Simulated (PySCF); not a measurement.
# SrI at other levels of theory, part 3 of 3

PySCF 2.14.0; each run moves one setting of the base script, with the edits that it forces. Earlier steps stand in the parts before.

### Step 5. Population analysis

Variant 3 changes step after the SCF: none → analyze.

Input file input.py:

```python
from pyscf import gto, scf

mol = gto.M(
    atom='Sr 0 0 0; I 0 0 2.809',
    basis='crenbl',
    ecp={'Sr': 'crenbl', 'I': 'crenbl'},
    charge=0,
    spin=1,
    symmetry=True,
    verbose=4,
)
mf = scf.UHF(mol)
mf.kernel()
mf.mulliken_pop()
mf.dip_moment()
print('orbital energies (hartree):', [e[max(0, n-3):n+3].round(4) for e, n in zip(mf.mo_energy, mol.nelec)])
```

Started as:

```
OMP_NUM_THREADS=1 python input.py
```

Standard output:

```text
[lines on the frontier levels of each cycle are left out]
PySCF version 2.14.0

[INPUT] verbose = 4
[INPUT] num. atoms = 2
[INPUT] num. electrons = 27
[INPUT] charge = 0
[INPUT] spin (= nelec alpha-beta = 2S) = 1
[INPUT] symmetry True subgroup None
[INPUT] Mole.unit = angstrom
[INPUT] Symbol           X                Y                Z      unit          X                Y                Z       unit  Magmom
[INPUT]  1 Sr     0.000000000000   0.000000000000   0.000000000000 AA    0.000000000000   0.000000000000   0.000000000000 Bohr   0.0
[INPUT]  2 I      0.000000000000   0.000000000000   2.809000000000 AA    0.000000000000   0.000000000000   5.308240683903 Bohr   0.0

nuclear repulsion = 32.0256767021716
point group symmetry = Coov
symmetry origin: [0.         0.         3.09161271]
symmetry axis x: [1. 0. 0.]
symmetry axis y: [0. 1. 0.]
symmetry axis z: [0. 0. 1.]
num. orbitals of irrep A1 = 20
num. orbitals of irrep E1x = 12
num. orbitals of irrep E1y = 12
num. orbitals of irrep E2x = 4
num. orbitals of irrep E2y = 4
number of shells = 20
number of NR pGTOs = 52
number of NR cGTOs = 52
basis = crenbl
ecp = {'Sr': 'crenbl', 'I': 'crenbl'}

******** <class 'pyscf.scf.uhf_symm.SymAdaptedUHF'> ********
method = SymAdaptedUHF
initial guess = minao
damping factor = 0
level_shift factor = 0
DIIS = <class 'pyscf.scf.diis.CDIIS'>
diis_start_cycle = 1
diis_space = 8
diis_damp = 0
SCF conv_tol = 1e-09
SCF conv_tol_grad = None
SCF max_cycles = 50
direct_scf = True
direct_scf_tol = 1e-13
number electrons alpha = 14  beta = 13
Freeze 0 electrons in irreps []
    27 free electrons in irreps A1 E1x E1y E2x E2y
Set gradient conv threshold to 3.16228e-05
init E= -122.710424207753

cycle= 1 E= -139.287011697296  delta_E= -16.6  |g|= 1.32  |ddm|= 15.3
cycle= 2 E= -139.719018368358  delta_E= -0.432  |g|= 0.521  |ddm|= 10.6
cycle= 3 E= -139.797706592246  delta_E= -0.0787  |g|= 0.0309  |ddm|=  2.5
cycle= 4 E= -139.800720307579  delta_E= -0.00301  |g|= 0.0129  |ddm|= 0.318
cycle= 5 E= -139.801759259676  delta_E= -0.00104  |g|= 0.00342  |ddm|= 0.225
cycle= 6 E= -139.801812709265  delta_E= -5.34e-05  |g|= 0.000949  |ddm|= 0.052
cycle= 7 E= -139.801815969102  delta_E= -3.26e-06  |g|= 0.00024  |ddm|= 0.0132
cycle= 8 E= -139.801816147634  delta_E= -1.79e-07  |g|= 5.72e-05  |ddm|= 0.00388
cycle= 9 E= -139.801816155819  delta_E= -8.19e-09  |g|= 1.33e-05  |ddm|= 0.000851
cycle= 10 E= -139.80181615633  delta_E= -5.11e-10  |g|= 2.76e-06  |ddm|= 0.000269
Extra cycle  E= -139.801816156346  delta_E= -1.65e-11  |g|= 1.28e-06  |ddm|= 4.33e-05
converged SCF energy = -139.801816156346  <S^2> = 0.75098676  2S+1 = 2.0009865
 ** Mulliken pop       alpha | beta **
pop of  0 Sr 4s       -0.78360 | -0.73771
pop of  0 Sr 5s        1.07536 | 1.01521
pop of  0 Sr 6s        0.70026 | 0.71610
pop of  0 Sr 7s        0.47026 | 0.07062
pop of  0 Sr 8s        0.34186 | -0.01926
pop of  0 Sr 4px      -0.03656 | -0.03682
pop of  0 Sr 4py      -0.03656 | -0.03682
pop of  0 Sr 4pz      -0.03879 | -0.03787
pop of  0 Sr 5px       0.57392 | 0.57734
pop of  0 Sr 5py       0.57392 | 0.57734
pop of  0 Sr 5pz       0.60178 | 0.59017
pop of  0 Sr 6px       0.45234 | 0.45232
pop of  0 Sr 6py       0.45234 | 0.45232
pop of  0 Sr 6pz       0.43706 | 0.44751
pop of  0 Sr 7px       0.03426 | 0.02569
pop of  0 Sr 7py       0.03426 | 0.02569
pop of  0 Sr 7pz       0.17681 | 0.00048
pop of  0 Sr 8px       0.00259 | 0.00242
pop of  0 Sr 8py       0.00259 | 0.00242
pop of  0 Sr 8pz       0.03608 | -0.00254
pop of  1 I 5s       -1.14078 | -1.13457
pop of  1 I 6s        1.50491 | 1.49684
pop of  1 I 7s        0.65693 | 0.65991
pop of  1 I 5px      -0.04823 | -0.04837
pop of  1 I 5py      -0.04823 | -0.04837
pop of  1 I 5pz      -0.05197 | -0.04946
pop of  1 I 6px       0.44158 | 0.44249
pop of  1 I 6py       0.44158 | 0.44249
pop of  1 I 6pz       0.46908 | 0.44838
pop of  1 I 7px       0.57939 | 0.58428
pop of  1 I 7py       0.57939 | 0.58428
pop of  1 I 7pz       0.54368 | 0.53504
pop of  1 I 4dxy      0.23271 | 0.23271
pop of  1 I 4dyz      0.23221 | 0.23233
pop of  1 I 4dz^2     0.23211 | 0.23228
pop of  1 I 4dxz      0.23221 | 0.23233
pop of  1 I 4dx2-y2    0.23271 | 0.23271
pop of  1 I 5dxy      0.25184 | 0.25187
pop of  1 I 5dyz      0.25156 | 0.25167
pop of  1 I 5dz^2     0.25114 | 0.25127
pop of  1 I 5dxz      0.25156 | 0.25167
pop of  1 I 5dx2-y2    0.25184 | 0.25187
pop of  1 I 6dxy      0.42571 | 0.42567
pop of  1 I 6dyz      0.42516 | 0.42522
pop of  1 I 6dz^2     0.42517 | 0.42524
pop of  1 I 6dxz      0.42516 | 0.42522
pop of  1 I 6dx2-y2    0.42571 | 0.42567
pop of  1 I 7dxy      0.08974 | 0.08975
pop of  1 I 7dyz      0.09179 | 0.09144
pop of  1 I 7dz^2     0.09264 | 0.09240
pop of  1 I 7dxz      0.09179 | 0.09144
pop of  1 I 7dx2-y2    0.08974 | 0.08975
In total            14.00000 | 13.00000
 ** Mulliken atomic charges   ( Nelec_alpha | Nelec_beta ) **
charge of  0Sr =      0.84524  (     5.07018      4.08458 )
charge of  1I =     -0.84524  (     8.92982      8.91542 )
Dipole moment(X, Y, Z, Debye):  0.00000,  0.00000, -5.98570
orbital energies (hartree): [array([-0.3343, -0.3343, -0.214 ,  0.0086,  0.0086,  0.0452]), array([-0.3518, -0.3342, -0.3342, -0.008 ,  0.0311,  0.0311])]
```

Run time: 0.97 s. Hardware: 1 thread of Arm Neoverse V1, shared host.

Outcome: E(SCF) = -139.801816 Eh (no change), 10 cycles, ⟨S²⟩ = 0.751, μ = 5.99 D.

### Step 6. TDA

Variant 4 changes step after the SCF: none → tda; number of roots: none → 6.

Input file input.py:

```python
from pyscf import gto, scf, tdscf

mol = gto.M(
    atom='Sr 0 0 0; I 0 0 2.809',
    basis='crenbl',
    ecp={'Sr': 'crenbl', 'I': 'crenbl'},
    charge=0,
    spin=1,
    symmetry=True,
    verbose=4,
)
mf = scf.UHF(mol)
mf.kernel()
td = tdscf.TDA(mf)
td.nstates = 6
td.kernel()
td.analyze(verbose=3)
mf.dip_moment()
print('orbital energies (hartree):', [e[max(0, n-3):n+3].round(4) for e, n in zip(mf.mo_energy, mol.nelec)])
```

Started as:

```
OMP_NUM_THREADS=1 python input.py
```

Standard output:

```text
[lines on the frontier levels of each cycle are left out]
PySCF version 2.14.0

[INPUT] verbose = 4
[INPUT] num. atoms = 2
[INPUT] num. electrons = 27
[INPUT] charge = 0
[INPUT] spin (= nelec alpha-beta = 2S) = 1
[INPUT] symmetry True subgroup None
[INPUT] Mole.unit = angstrom
[INPUT] Symbol           X                Y                Z      unit          X                Y                Z       unit  Magmom
[INPUT]  1 Sr     0.000000000000   0.000000000000   0.000000000000 AA    0.000000000000   0.000000000000   0.000000000000 Bohr   0.0
[INPUT]  2 I      0.000000000000   0.000000000000   2.809000000000 AA    0.000000000000   0.000000000000   5.308240683903 Bohr   0.0

nuclear repulsion = 32.0256767021716
point group symmetry = Coov
symmetry origin: [0.         0.         3.09161271]
symmetry axis x: [1. 0. 0.]
symmetry axis y: [0. 1. 0.]
symmetry axis z: [0. 0. 1.]
num. orbitals of irrep A1 = 20
num. orbitals of irrep E1x = 12
num. orbitals of irrep E1y = 12
num. orbitals of irrep E2x = 4
num. orbitals of irrep E2y = 4
number of shells = 20
number of NR pGTOs = 52
number of NR cGTOs = 52
basis = crenbl
ecp = {'Sr': 'crenbl', 'I': 'crenbl'}

******** <class 'pyscf.scf.uhf_symm.SymAdaptedUHF'> ********
method = SymAdaptedUHF
initial guess = minao
damping factor = 0
level_shift factor = 0
DIIS = <class 'pyscf.scf.diis.CDIIS'>
diis_start_cycle = 1
diis_space = 8
diis_damp = 0
SCF conv_tol = 1e-09
SCF conv_tol_grad = None
SCF max_cycles = 50
direct_scf = True
direct_scf_tol = 1e-13
number electrons alpha = 14  beta = 13
Freeze 0 electrons in irreps []
    27 free electrons in irreps A1 E1x E1y E2x E2y
Set gradient conv threshold to 3.16228e-05
init E= -122.710424207753

cycle= 1 E= -139.287011697296  delta_E= -16.6  |g|= 1.32  |ddm|= 15.3
cycle= 2 E= -139.719018368358  delta_E= -0.432  |g|= 0.521  |ddm|= 10.6
cycle= 3 E= -139.797706592246  delta_E= -0.0787  |g|= 0.0309  |ddm|=  2.5
cycle= 4 E= -139.800720307579  delta_E= -0.00301  |g|= 0.0129  |ddm|= 0.318
cycle= 5 E= -139.801759259676  delta_E= -0.00104  |g|= 0.00342  |ddm|= 0.225
cycle= 6 E= -139.801812709265  delta_E= -5.34e-05  |g|= 0.000949  |ddm|= 0.052
cycle= 7 E= -139.801815969102  delta_E= -3.26e-06  |g|= 0.00024  |ddm|= 0.0132
cycle= 8 E= -139.801816147634  delta_E= -1.79e-07  |g|= 5.72e-05  |ddm|= 0.00388
cycle= 9 E= -139.801816155819  delta_E= -8.19e-09  |g|= 1.33e-05  |ddm|= 0.000851
cycle= 10 E= -139.80181615633  delta_E= -5.11e-10  |g|= 2.76e-06  |ddm|= 0.000269
Extra cycle  E= -139.801816156346  delta_E= -1.65e-11  |g|= 1.28e-06  |ddm|= 4.33e-05
converged SCF energy = -139.801816156346  <S^2> = 0.75098676  2S+1 = 2.0009865

******** <class 'pyscf.tdscf.uhf.TDA'> for <class 'pyscf.scf.uhf_symm.SymAdaptedUHF'> ********
nstates = 6
deg_eia_thresh = 1.000e-03
wfnsym = None
conv_tol = 1e-05
eigh lindep = 1e-12
eigh level_shift = 0
eigh max_cycle = 100

Excitation energies (eV)
[2.35079034 2.35079034 3.43613671 4.39000094 4.82999861 4.82999861]

** Excitation energies and oscillator strengths **
Excited State   1:  E1x      2.35079 eV    527.41 nm  f=0.3082
Excited State   2:  E1y      2.35079 eV    527.41 nm  f=0.3082
Excited State   3:   A1      3.43614 eV    360.82 nm  f=0.3625
Excited State   4:   A1      4.39000 eV    282.42 nm  f=0.0151
Excited State   5:  E1x      4.83000 eV    256.70 nm  f=0.0416
Excited State   6:  E1y      4.83000 eV    256.70 nm  f=0.0416
Dipole moment(X, Y, Z, Debye):  0.00000,  0.00000, -5.98570
orbital energies (hartree): [array([-0.3343, -0.3343, -0.214 ,  0.0086,  0.0086,  0.0452]), array([-0.3518, -0.3342, -0.3342, -0.008 ,  0.0311,  0.0311])]
```

Run time: 3.1 s. Hardware: 1 thread of Arm Neoverse V1, shared host.

Result: E(SCF) = -139.801816 Eh (no change), 10 cycles, ⟨S²⟩ = 0.751, μ = 5.99 D, excitations 2.35, 2.35, 3.44, 4.39, 4.83 eV.

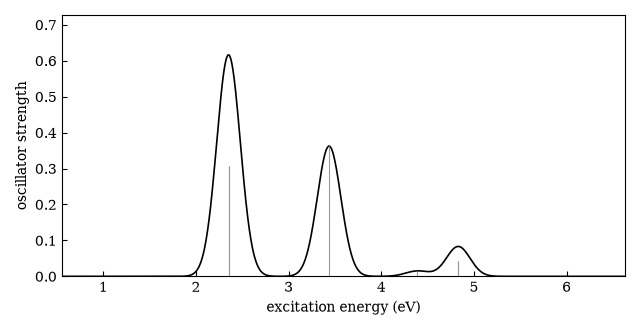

Spectrum from the printed roots. Lines are broadened to a width of 0.30 eV (Gaussian).

### Step 7. ROHF

Variant 5 changes SCF type: UHF → ROHF.

Input file input.py:

```python
from pyscf import gto, scf

mol = gto.M(
    atom='Sr 0 0 0; I 0 0 2.809',
    basis='crenbl',
    ecp={'Sr': 'crenbl', 'I': 'crenbl'},
    charge=0,
    spin=1,
    symmetry=True,
    verbose=4,
)
mf = scf.ROHF(mol)
mf.kernel()
mf.dip_moment()
print('orbital energies (hartree):', mf.mo_energy[..., max(0, mol.nelec[1]-3):mol.nelec[0]+3].round(4))
```

Started as:

```
OMP_NUM_THREADS=1 python input.py
```

Standard output:

```text
PySCF version 2.14.0

[INPUT] verbose = 4
[INPUT] num. atoms = 2
[INPUT] num. electrons = 27
[INPUT] charge = 0
[INPUT] spin (= nelec alpha-beta = 2S) = 1
[INPUT] symmetry True subgroup None
[INPUT] Mole.unit = angstrom
[INPUT] Symbol           X                Y                Z      unit          X                Y                Z       unit  Magmom
[INPUT]  1 Sr     0.000000000000   0.000000000000   0.000000000000 AA    0.000000000000   0.000000000000   0.000000000000 Bohr   0.0
[INPUT]  2 I      0.000000000000   0.000000000000   2.809000000000 AA    0.000000000000   0.000000000000   5.308240683903 Bohr   0.0

nuclear repulsion = 32.0256767021716
point group symmetry = Coov
symmetry origin: [0.         0.         3.09161271]
symmetry axis x: [1. 0. 0.]
symmetry axis y: [0. 1. 0.]
symmetry axis z: [0. 0. 1.]
num. orbitals of irrep A1 = 20
num. orbitals of irrep E1x = 12
num. orbitals of irrep E1y = 12
num. orbitals of irrep E2x = 4
num. orbitals of irrep E2y = 4
number of shells = 20
number of NR pGTOs = 52
number of NR cGTOs = 52
basis = crenbl
ecp = {'Sr': 'crenbl', 'I': 'crenbl'}

******** <class 'pyscf.scf.hf_symm.SymAdaptedROHF'> ********
method = SymAdaptedROHF
initial guess = minao
damping factor = 0
level_shift factor = 0
DIIS = <class 'pyscf.scf.diis.CDIIS'>
diis_start_cycle = 1
diis_space = 8
diis_damp = 0
SCF conv_tol = 1e-09
SCF conv_tol_grad = None
SCF max_cycles = 50
direct_scf = True
direct_scf_tol = 1e-13
num. doubly occ = 13  num. singly occ = 1
Freeze 0 electrons in irreps []
    27 free electrons in irreps A1 E1x E1y E2x E2y
Set gradient conv threshold to 3.16228e-05
init E= -122.710424207753
HOMO (A1) = -0.355534079120902  LUMO (E1y) = -0.151120993894643
cycle= 1 E= -139.287011697296  delta_E= -16.6  |g|= 1.86  |ddm|= 15.3
HOMO (A1) = -0.0870658429586739  LUMO (E1y) = 0.0217695843147894
cycle= 2 E= -139.686264980227  delta_E= -0.399  |g|= 0.767  |ddm|= 10.7
HOMO (A1) = -0.102877868265709  LUMO (E1y) = 0.0229628211258381
cycle= 3 E= -139.797460558258  delta_E= -0.111  |g|= 0.0604  |ddm|= 2.85
HOMO (A1) = -0.10817423187906  LUMO (E1y) = 0.0200757989737594
cycle= 4 E= -139.801145818236  delta_E= -0.00369  |g|= 0.012  |ddm|= 0.512
HOMO (A1) = -0.105498897757664  LUMO (E1y) = 0.0204427028878418
cycle= 5 E= -139.801578823136  delta_E= -0.000433  |g|= 0.00376  |ddm|= 0.136
HOMO (A1) = -0.104422676248216  LUMO (E1y) = 0.0205266285170791
cycle= 6 E= -139.801607506629  delta_E= -2.87e-05  |g|= 0.000685  |ddm|= 0.0469
HOMO (A1) = -0.104165333528938  LUMO (E1y) = 0.0205619532381558
cycle= 7 E= -139.80160783563  delta_E= -3.29e-07  |g|= 9.9e-05  |ddm|= 0.00563
HOMO (A1) = -0.104194757042837  LUMO (E1y) = 0.02054885241541
cycle= 8 E= -139.801607839451  delta_E= -3.82e-09  |g|= 9.54e-06  |ddm|= 0.000413
HOMO (A1) = -0.104201403185164  LUMO (E1y) = 0.0205474897892697
cycle= 9 E= -139.801607839614  delta_E= -1.63e-10  |g|= 2.03e-06  |ddm|= 9.06e-05
HOMO (A1) = -0.104201117768405  LUMO (E1y) = 0.0205475404421378
Extra cycle  E= -139.80160783962  delta_E= -5.63e-12  |g|= 7.39e-07  |ddm|= 1.34e-05
converged SCF energy = -139.80160783962
Dipole moment(X, Y, Z, Debye):  0.00000,  0.00000, -5.98114
orbital energies (hartree): [-0.3556 -0.3342 -0.3342 -0.1042  0.0205  0.0205  0.0517]
```

Run time: 0.92 s. Hardware: 1 thread of Arm Neoverse V1, shared host.

Outcome: E(SCF) = -139.801608 Eh (+0.0057 eV from the base), 9 cycles, μ = 5.98 D.

### Step 8. All runs together

This closing draws on all 3 parts.

| run | E(SCF) (hartree) | from base (eV) | cycles | gap, α spin (eV) | SCF dipole (D) | after the SCF |
| --- | --- | --- | --- | --- | --- | --- |
| base | -139.801816 | 0 | 10 | 6.06 | 5.99 | n/a |
| MP2 | -139.801816 | 0.0000 | 10 | 6.06 | 5.99 | MP2 correlation -6.713 eV |
| geometry optimisation | -139.801816 | 0.0000 | 10 | 6.06 | n/a | bond 3.241 Å, -0.617 eV |
| population analysis | -139.801816 | 0.0000 | 10 | 6.06 | 5.99 | n/a |
| TDA | -139.801816 | 0.0000 | 10 | 6.06 | 5.99 | lowest root found 2.35 eV |
| ROHF | -139.801608 | +0.0057 | 9 | n/a | 5.98 | n/a |

SCF columns refer to the geometry typed in the script.

Wall time on 1 thread of Arm Neoverse V1, shared host, start-up included: base 1.1 s; MP2 1.5 s; geometry optimisation 7 s; population analysis 0.97 s; TDA 3.1 s; ROHF 0.92 s.

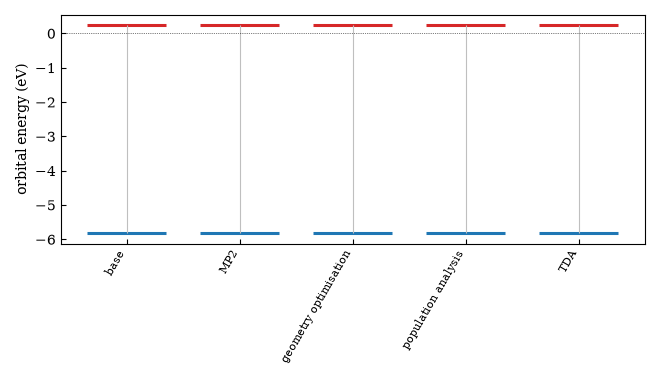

Highest filled (blue) and lowest empty (red) level of each run. Open-shell runs show the α spin alone.

In words: The dearest run is “geometry optimisation”, at 7 s against 1.1 s.
